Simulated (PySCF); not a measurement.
# C3H9N (1-Propanamine): the cost of one run

Programs: PySCF 2.14.0, with density-fitted response routines of our own. Each step states its level of theory. These are calculated values for one molecule in the gas phase, unless marked as measured. Atoms count from 0, in the outputs and in this text.

### 1 The molecule as given

13 atoms, charge 0, multiplicity 1; geometry from: MMFF94s.

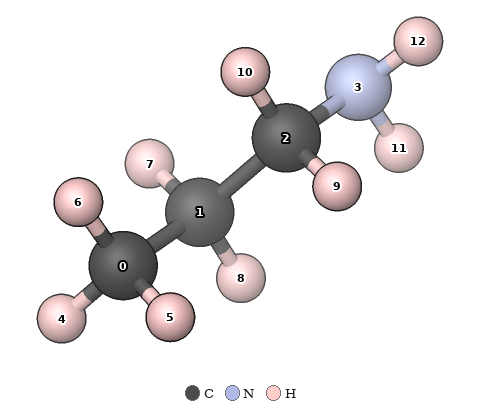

As it starts; carbon dark grey, nitrogen light blue, hydrogen pink, atoms numbered.

### 2 Geometry optimisation at PBE0-D3(BJ)/def2-SVP

Job settings and geometry (Å):

```
{"job": {"xc": "PBE0", "basis": "def2-SVP", "d3": "d3bj", "grid": 1, "kind": "geom"}, "charge": 0, "multiplicity": 1}
C      1.691605     0.187365     0.502012
C      0.460534     0.206283    -0.390895
C     -0.763119    -0.343556     0.337662
N     -1.926766    -0.322799    -0.540682
H      2.557151     0.584669    -0.037363
H      1.537429     0.800508     1.395687
H      1.929083    -0.832478     0.821223
H      0.661937    -0.388473    -1.290165
H      0.273543     1.236038    -0.718964
H     -0.972383     0.253967     1.231794
H     -0.578192    -1.373627     0.660751
H     -2.125661     0.635633    -0.824728
H     -2.745161    -0.643530    -0.024925
```

The run is started by

```sh
OMP_NUM_THREADS=1 python probes_run.py task.json out
```

The driver reads the jobs from task.json and runs them one after another.

**Question.** How long does this first job take on 1 thread of Arm Neoverse V1, shared host, and how much memory does it need?

About 24 s, with a peak of 0.41 GiB.
